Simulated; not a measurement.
```
atom    x (Å)    y (Å)    z (Å)
   C  -1.4179  -2.5369  -1.5469
   B  -2.2871  -2.2793  -2.7382
   O  -3.0367  -2.0410  -3.6623
  Zn  -1.8892  -2.0163   0.2579
   H  -0.4658  -3.0516  -1.7373
   H  -2.2476  -1.6103   1.6961
```

Geometry: PBE0-D3(BJ)/def2-SVP.

These are results of isolated molecule in a Gaussian basis; Kohn-Sham density functional theory, functional PBE0, not measurements.

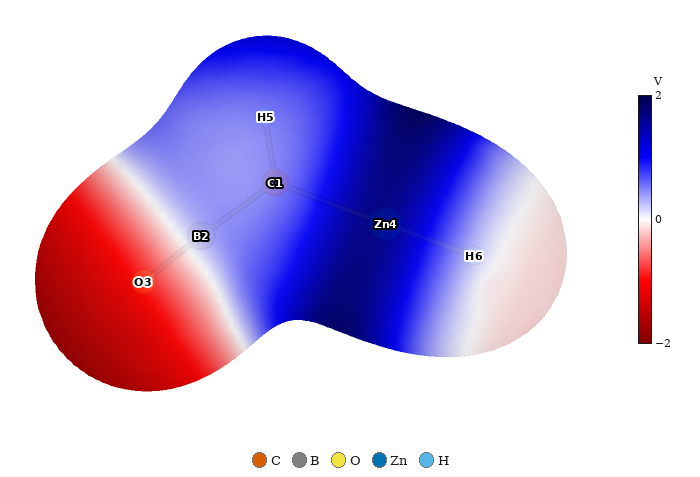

CH2BOZn (SMILES O=B[CH][ZnH]) (doublet). The electrostatic potential painted on the density surface at 0.001 e/bohr³, seen across its widest extent; red is negative and blue positive.

Where is the surface potential most negative and most positive?

Answer. The most negative region (about −1.8 V) lies over O3, the most positive (about +1.9 V) over Zn4. O3 is a likely acceptor of a hydrogen bond.

How polar is the molecule by this calculation?

Answer. Its dipole moment is 3.95 D.

The run behind this (6 atoms in its input) took 6.9 s of wall time on 2 threads of Arm Neoverse V2. Command: `dft run input.yaml --threads 2 --pin off --max-ram 4350MiB --events-out events.jsonl --progress --plain --runs-dir runs`. The host was shared, so the time is rough. The program was a development build.
